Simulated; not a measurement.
# NbN: geometry relaxation (part 1 of 3)

System: NbN (slab, 4 atoms in the cell).
Method: DFT PBE+D3(BJ), scalar-relativistic, plane waves, PAW, PAW set soft_1, spin-polarised.

The input holds or restrains some coordinates. Forces given for the steps count only the free coordinates. Figures and captions count atoms from 1; the log counts them from 0 in places.

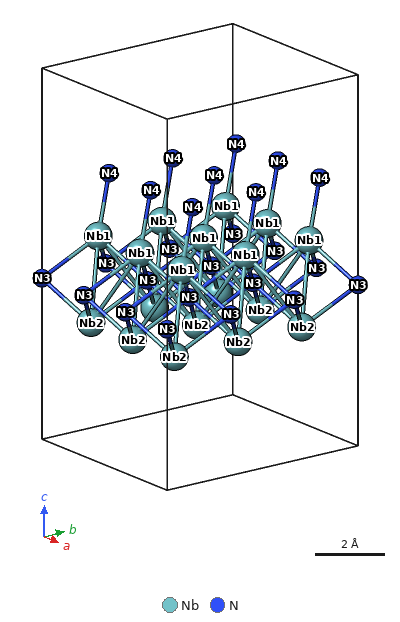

Figure 1. The structure as given in the input (ball-and-stick view of the 3 × 3 repeat of the cell, with the vacuum cut short, seen slightly off an axis; atoms are numbered from 1 in the order of the input). An atom can appear more than once, as a periodic image.

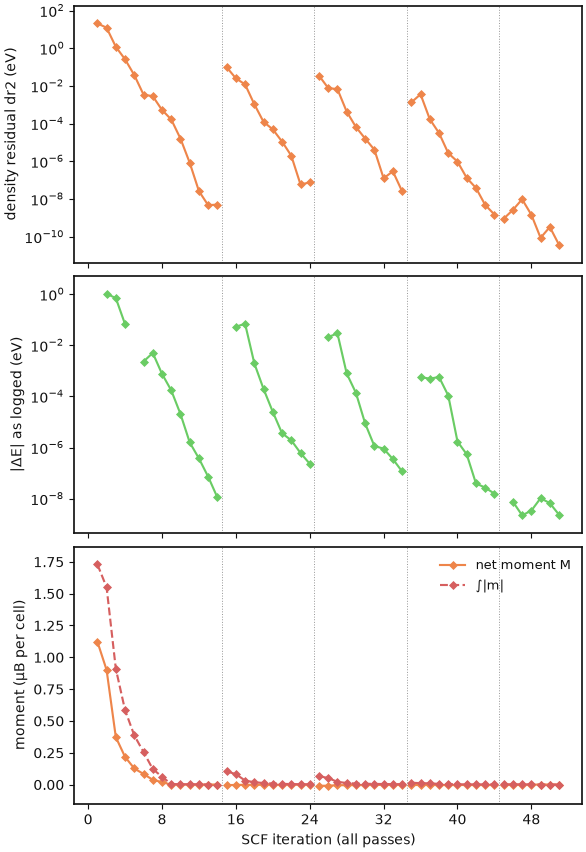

Figure 2. Convergence of the self-consistent field: density residual dr2, size of the energy change and magnetic moment against the SCF iteration. The dotted lines part the SCF passes of the relaxation: geometry steps, rejected trials and re-solves on a re-selected basis. The 5 passes take 7 to 14 iterations each, 51 in all. The net moment goes from 1.1 to 0.0 μB per cell, and ∫|m| falls to zero.

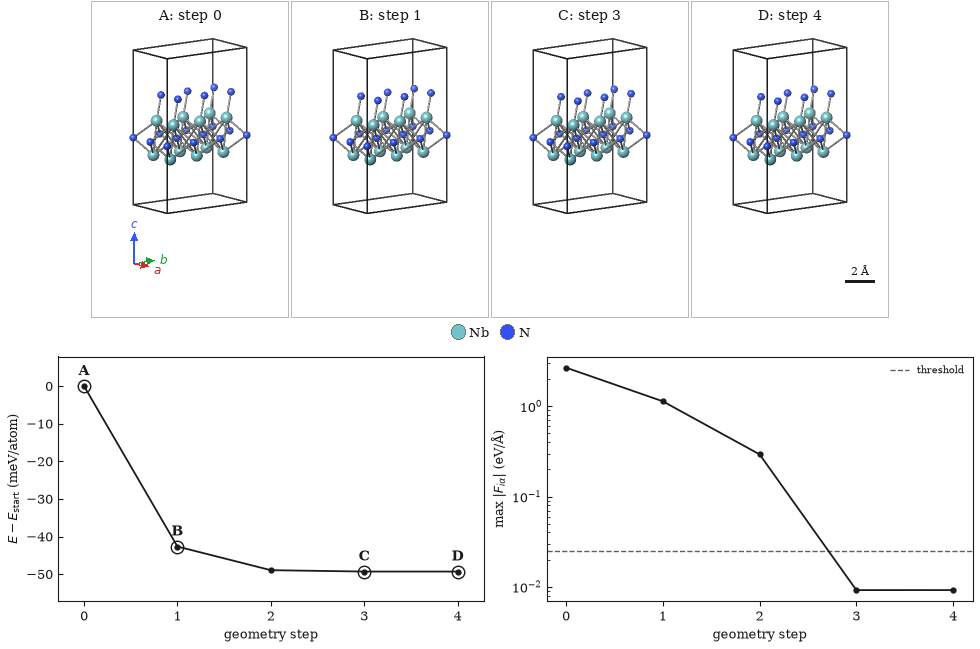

Figure 3. Frames of the restrained relaxation (ball-and-stick view of the 2 × 3 repeat of the cell, with the vacuum cut short, seen slightly off an axis) above the curves, on which the letters mark them (the first geometry is step 0 here and step 1 in the log).

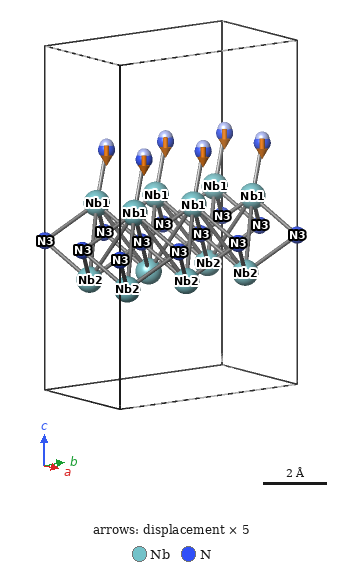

Figure 4. Start (faint) and end (solid) with the displacements as orange arrows, magnified 5 times (ball-and-stick view of the 2 × 3 repeat of the cell, with the vacuum cut short, seen slightly off an axis). The largest move is that of N4, 0.13 Å. Nb stays in place. The lattice vectors keep their values. Distances before and after: Nb1–N4 1.873 → 1.747 Å. Over 4 geometry steps the energy falls by 49.3 meV per atom. Largest force component: 2.7 eV/Å at the start, 0.0092 eV/Å at the end. (Atoms are counted from 1 in the order of the input.)

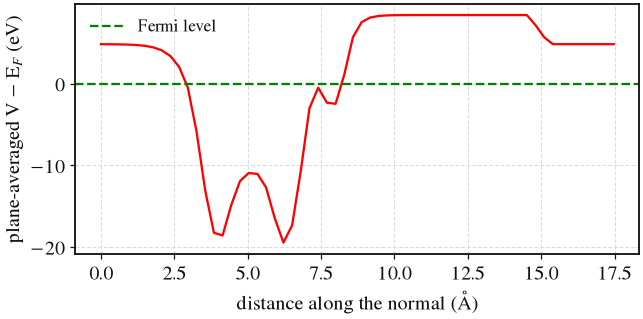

Figure 5. Plane average of the electrostatic potential energy of an electron across the cell, from the Fermi level. The vacuum level lies 8.42 eV above the Fermi level on the upper side and 4.86 eV on the lower.

The input that produced these results follows, with the program's output.

**Input**
```yaml
crystal:
  lattice:
    - [3.1149508386, 0.0, 0.0]
    - [-1.5574754193, 2.6976265578, 0.0]
    - [0.0, 0.0, 17.7644701029]
  atoms:
    - { symbol: Nb, position: [0.3333333333, 0.6666666667, 0.3526404146] }
    - { symbol: Nb, position: [0.6666666667, 0.3333333333, 0.2251685514] }
    - { symbol: "N", position: [0.0, 0.0, 0.288904483] }
    - { symbol: "N", position: [0.3333333333, 0.8333333333, 0.4539662628], spin: 3.0 }
basis:
  ecutwfc: 420
kpoints:
  mp_grid: { grid: [9, 9, 1] }
hamiltonian:
  xc: pbe
  pseudopotentials: { kind: paw, paw: { folder: soft_1 } }
  dispersion: d3bj
scf:
  occupations: { method: gaussian, width: 0.1 }
output:
  forces: true
  eigenvalues: true
  populations: true
magnetization:
  spin_polarized: true
relax:
  adjacent_minimum: "off"
  f_tol: 0.025
  max_steps: 16
  constraints: [{ sites: [0, 1, 2] }, { sites: [3], fix: xy }]
efield:
  axis: 3
  dipole_correction: true
  ramp_width: 0.04
```

Command:
```bash
dft run input.yaml --threads 1 --pin off --max-ram 3072MiB --backend cpu --events-out ev --progress --plain --runs-dir out
```

**Output**
```
Engine: dft, aarch64-unknown-linux-gnu
Pseudopotentials: kind: paw
Pseudopotential: Nb, paw, valence charge 13, recommended cutoff 420 eV (normal), [file]
Pseudopotential: N, paw, valence charge 5, recommended cutoff 420 eV (normal), [file]
Functional definition: PBE
  parameter kappa = 0.804
  parameter beta = 0.06672455060314922
  exchange = pbe_x(kappa = kappa, mu = beta*pi^2/3)
  correlation = pbe_c(beta = beta)
Crystal: 4 atoms, lattice volume = 149.274 Å³
Basis set: ecut = 420 eV, 2891 PW (Γ), exchange–correlation on 48×48×240 points (8 copies of the dense FFT grid, shifted against one another)
Bands: 24, of which v1, the nominal top of the filled ones, is band 18 counted from 1 (17 counted from 0)
Symmetry: 1 space group operations
k-points: 41 of 81 (time reversal used)
Non-local potential: Nb, projectors of the file, l = 0: 3, l = 1: 2, l = 2: 2, l = 3: 1
Non-local potential: N, projectors of the file, l = 0: 2, l = 1: 2, l = 2: 1
PAW form: soft (Blöchl's): semilocal exchange-correlation on the pseudo side does not see the compensation charge
PAW one-centre angular grid: Nb, 590 points (default); XC on 64 Gauss nodes
PAW one-centre angular grid: N, 110 points (default); XC on 64 Gauss nodes
Initial density: superposition of atomic densities (neutral atoms: chi_scale 0, normalization atom)
Starting moments: Σ|m| = 3 μB on 1 of 4 sites
Initial wavefunctions: pseudopotential atomic-orbital guess
Functional: x = pbe(κ = 0.804, μ = 0.2195149727645171), c = pbe(β = 0.06672455060314922)
SCF iter   1: F=—  HF=-9873.590063 eV  |F-HF|=—  |Δ(HF+E_count)|=         —  Δρ=5.97e-2 (↑4.78e-2 ↓5.97e-2)  dr2=2.11e1  dr2_m=1.11e0  M=1.123 μB ∫|m|=1.730 μB  β_m=0.48  ethr=3.10e-3  p=0.000 e·Å  D=1.19e-6 V/Å  ΔV_dip=-0.00 eV  dr2_dipole=1.67e0  V_vac-E_F(+/−)=5.94/5.94 eV  ⟨swp⟩=7.9  Hψ=11091  notcnv=0
Mixer restart at iter 1: flushing history
efield: sawtooth ramp at fractional position 0.8196 (placed from the atoms, in the widest stretch of the axis that holds none; the zero of the levels goes with the place), width 0.0400; the density the first Hamiltonian is built on has a dipole p = 0.000 e·Å; the dipole correction subtracts the counter field D = 1.19e-6 V/Å, which shifts the + side's vacuum level by -0.00 eV against the − side's; the planar-averaged density in the ramp window peaks in size at 1.9e-6 e/Å³
preconditioner: auto → LDOS  [metal: Δε(μ)=0.006 eV  Ē_g=9.520 eV  σ=0.100 eV  W_gap=0.04  n_scr=12 (ndim 8)  ℏωp=13.6 eV  f_vac=0.570  D(μ)=4.35/eV (n_scr^D=12)]
spin=Collinear: LDOS preconditioning applied to the charge; magnetization (m = ρ↑ − ρ↓) channel mixes plain (no charge-response kernel on spin).
SCF iter   2: F=—  HF=-9872.549043 eV  |F-HF|=—  |Δ(HF+E_count)|=    1.04e0  Δρ=4.27e-2 (↑3.39e-2 ↓4.27e-2)  dr2=1.23e1  dr2_m=6.05e-1  M=0.900 μB ∫|m|=1.549 μB  β_m=0.65  ethr=3.10e-3  p=-0.012 e·Å  D=-1.48e-2 V/Å  ΔV_dip=0.26 eV  dr2_dipole=1.90e0  V_vac-E_F(+/−)=6.03/5.77 eV  ⟨swp⟩=2.6  Hψ=4310  notcnv=0  defer=77
density mixer auto → msr1: a metal under ldos (density of states about μ 1.82 of a free-electron gas's, 12 screened modes)
SCF iter   3: F=—  HF=-9871.842488 eV  |F-HF|=—  |Δ(HF+E_count)|=   7.07e-1  Δρ=8.74e-3 (↑8.74e-3 ↓5.85e-3)  dr2=1.20e0  dr2_m=3.87e-2  M=0.372 μB ∫|m|=0.909 μB  β_m=0.75  ethr=3.10e-3  p=-0.098 e·Å  D=-1.18e-1 V/Å  ΔV_dip=2.10 eV  dr2_dipole=5.58e-1  V_vac-E_F(+/−)=7.24/5.14 eV  ⟨swp⟩=4.1  Hψ=5479  notcnv=0  defer=82
SCF iter   4: F=—  HF=-9871.909912 eV  |F-HF|=—  |Δ(HF+E_count)|=   6.74e-2  Δρ=6.93e-3 (↑3.23e-3 ↓6.93e-3)  dr2=2.60e-1  dr2_m=1.51e-2  M=0.217 μB ∫|m|=0.584 μB  β_m=0.67  ethr=3.10e-3  p=-0.149 e·Å  D=-1.80e-1 V/Å  ΔV_dip=3.20 eV  dr2_dipole=3.84e-2  V_vac-E_F(+/−)=7.91/4.71 eV  ⟨swp⟩=2.0  Hψ=3409  notcnv=0  defer=98
SCF iter   5: F=—  HF=-9871.930743 eV  |F-HF|=—  |Δ(HF+E_count)|=         —  Δρ=4.25e-3 (↑3.45e-3 ↓4.25e-3)  dr2=3.78e-2  dr2_m=1.90e-2  M=0.126 μB ∫|m|=0.386 μB  β_m=0.67  ethr=7.23e-4  p=-0.162 e·Å  D=-1.96e-1 V/Å  ΔV_dip=3.48 eV  dr2_dipole=1.58e-2  V_vac-E_F(+/−)=8.25/4.76 eV  ⟨swp⟩=2.0  Hψ=2797  notcnv=0  defer=98
SCF iter   6: F=—  HF=-9871.933070 eV  |F-HF|=—  |Δ(HF+E_count)|=   2.33e-3  Δρ=1.97e-3 (↑1.91e-3 ↓1.97e-3)  dr2=3.50e-3  dr2_m=4.52e-3  M=0.083 μB ∫|m|=0.255 μB  β_m=0.84  ethr=1.05e-4  p=-0.172 e·Å  D=-2.09e-1 V/Å  ΔV_dip=3.71 eV  dr2_dipole=2.65e-4  V_vac-E_F(+/−)=8.46/4.75 eV  ⟨swp⟩=2.0  Hψ=2984  notcnv=0  defer=98
SCF iter   7: F=—  HF=-9871.938117 eV  |F-HF|=—  |Δ(HF+E_count)|=   5.05e-3  Δρ=1.04e-3 (↑1.00e-3 ↓1.04e-3)  dr2=2.88e-3  dr2_m=1.17e-3  M=0.037 μB ∫|m|=0.122 μB  β_m=0.88  ethr=9.72e-6  p=-0.175 e·Å  D=-2.12e-1 V/Å  ΔV_dip=3.77 eV  dr2_dipole=8.89e-4  V_vac-E_F(+/−)=8.51/4.75 eV  ⟨swp⟩=3.5  Hψ=4075  notcnv=0  defer=101
SCF iter   8: F=—  HF=-9871.938885 eV  |F-HF|=—  |Δ(HF+E_count)|=   7.68e-4  Δρ=5.61e-4 (↑5.47e-4 ↓5.61e-4)  dr2=5.37e-4  dr2_m=3.68e-4  M=0.019 μB ∫|m|=0.061 μB  β_m=0.90  ethr=7.99e-6  p=-0.173 e·Å  D=-2.10e-1 V/Å  ΔV_dip=3.73 eV  dr2_dipole=1.49e-5  V_vac-E_F(+/−)=8.48/4.76 eV  ⟨swp⟩=2.4  Hψ=3236  notcnv=0  defer=101
SCF iter   9: F=—  HF=-9871.939058 eV  |F-HF|=—  |Δ(HF+E_count)|=   1.74e-4  Δρ=1.65e-4 (↑1.32e-4 ↓1.65e-4)  dr2=1.68e-4  dr2_m=7.07e-6  M=-0.001 μB ∫|m|=0.004 μB  β_m=0.79  ethr=1.49e-6  p=-0.172 e·Å  D=-2.09e-1 V/Å  ΔV_dip=3.71 eV  dr2_dipole=2.65e-5  V_vac-E_F(+/−)=8.47/4.76 eV  ⟨swp⟩=3.1  Hψ=3966  notcnv=0  defer=101
SCF iter  10: F=—  HF=-9871.939037 eV  |F-HF|=—  |Δ(HF+E_count)|=   2.07e-5  Δρ=5.99e-5 (↑5.02e-5 ↓5.99e-5)  dr2=1.62e-5  dr2_m=2.68e-6  M=-0.000 μB ∫|m|=0.002 μB  β_m=0.87  ethr=4.67e-7  p=-0.172 e·Å  D=-2.09e-1 V/Å  ΔV_dip=3.71 eV  dr2_dipole=3.82e-6  V_vac-E_F(+/−)=8.47/4.76 eV  ⟨swp⟩=2.3  Hψ=3119  notcnv=0  defer=101
SCF iter  11: F=—  HF=-9871.939039 eV  |F-HF|=—  |Δ(HF+E_count)|=   1.60e-6  Δρ=1.72e-5 (↑1.53e-5 ↓1.72e-5)  dr2=8.55e-7  dr2_m=2.27e-7  M=0.000 μB ∫|m|=0.002 μB  β_m=0.84  ethr=4.51e-8  p=-0.172 e·Å  D=-2.08e-1 V/Å  ΔV_dip=3.70 eV  dr2_dipole=2.02e-7  V_vac-E_F(+/−)=8.46/4.76 eV  ⟨swp⟩=2.7  Hψ=3182  notcnv=0  defer=101
SCF iter  12: F=—  HF=-9871.939039 eV  |F-HF|=—  |Δ(HF+E_count)|=   3.76e-7  Δρ=7.47e-6 (↑7.17e-6 ↓7.47e-6)  dr2=2.65e-8  dr2_m=6.95e-8  M=-0.000 μB ∫|m|=0.001 μB  β_m=0.91  ethr=2.38e-9  p=-0.172 e·Å  D=-2.09e-1 V/Å  ΔV_dip=3.70 eV  dr2_dipole=3.60e-9  V_vac-E_F(+/−)=8.46/4.76 eV  ⟨swp⟩=3.0  Hψ=3804  notcnv=0  defer=101
SCF iter  13: F=—  HF=-9871.939039 eV  |F-HF|=—  |Δ(HF+E_count)|=   7.26e-8  Δρ=2.62e-6 (↑2.62e-6 ↓2.37e-6)  dr2=4.76e-9  dr2_m=7.42e-9  M=-0.000 μB ∫|m|=0.000 μB  β_m=0.95  ethr=7.37e-11  p=-0.172 e·Å  D=-2.09e-1 V/Å  ΔV_dip=3.70 eV  dr2_dipole=4.07e-11  V_vac-E_F(+/−)=8.46/4.76 eV  ⟨swp⟩=3.1  Hψ=4148  notcnv=0  defer=101
SCF iter  14: F=-9871.939039 eV  HF=-9871.939039 eV  |F-HF|=2.38e-9  |Δ(HF+E_count)|=   1.12e-8  Δρ=1.12e-6 (↑1.12e-6 ↓1.10e-6)  dr2=5.11e-9  dr2_m=1.01e-9  M=-0.000 μB ∫|m|=0.000 μB  ethr=1.32e-11  p=-0.172 e·Å  D=-2.09e-1 V/Å  ΔV_dip=3.70 eV  dr2_dipole=5.53e-10  V_vac-E_F(+/−)=8.46/4.76 eV  ⟨swp⟩=10.0  Hψ=10045  notcnv=0
WARN: the starting moments were not kept: the SCF closed with an absolute magnetisation of 2.0e-4 μB, where they sum to 3 μB in size (1 site). That is at most 0.1 of that sum. Measured as dr2_m measures the in/out step, that magnetisation stands 5.5e-9 eV from none, at or under the dr2_threshold of 1.6e-5 eV: it is no larger than a step whose dr2_m would equal this threshold. The system may hold no moment; this SCF shows only that its start led to no more than that. To try another start: raise the starting moments (crystal.atoms[].spin, magnetization.per_species, magnetization.initial_magnetization, or on a non-collinear deck that types none of these the spinor_matrix: blocks that start its atoms; where the total moment is fixed, keep their sum and leave initial_magnetization as it is; typed ones take the place of any that the run laid by itself, positive ones on a crystal's lanthanoids without a Hubbard term where scf.initial_density.shell_occupations: [] is typed) or, if the notice of its spin-set hold's release reads "site moments contracting" or "site moments show no strong build", lengthen the hold (scf.mixing.spin_hold: { on: { confirm: 4 } }). Each may lead to a state that holds a moment. A second SCF, from the converged charge density, with the starting moments and any scf.initial_density.shell_occupations laid on it anew, would have followed, and was not run: the deck does not ask for one (magnetization.retry_lost_moments is false, the default). To let it run, set magnetization.retry_lost_moments: true and run the deck again, where that key's refused combinations let it; where memory then withholds it, that run's warning says so.
SCF 1 converged in 14 iterations: F = -9871.939039 eV  dr2 = 5.11e-9
  greatest PAW one-centre occupation: 0.998 electrons in one spin orbital (limit 2), on the Nb atom at site 1 (counted from 0), in its partial waves of l = 0
relax step   1: F+E_penalty+E_count = -9871.93903944 eV  Δ(F+E_penalty+E_count) = +0.000e0 eV  max|allowed force component| = 2.682e0 eV/Å  Δτ_max = 0.0000 Å  (14 SCF iters, dr2 threshold 1.56e-5 eV, accepted)
Initial density: handed on by an earlier stage of this run
Starting moments: Σ|m| = 3 μB on 1 of 4 sites; this step starts from the density that it was given
Initial wavefunctions: those handed on with the density
iter 1 solved again at ethr=2.65e-4 eV; its pass at ethr=3.10e-3 eV (dr2=9.55e-2 eV) is discarded
```

Cost: a run of the PBE+D3(BJ) relaxation behind this (4 atoms in its input) needed 3.8 min of wall time on one thread of Arm Neoverse V1, with a peak memory of 0.53 GiB. The host was shared, and the program was a development build.
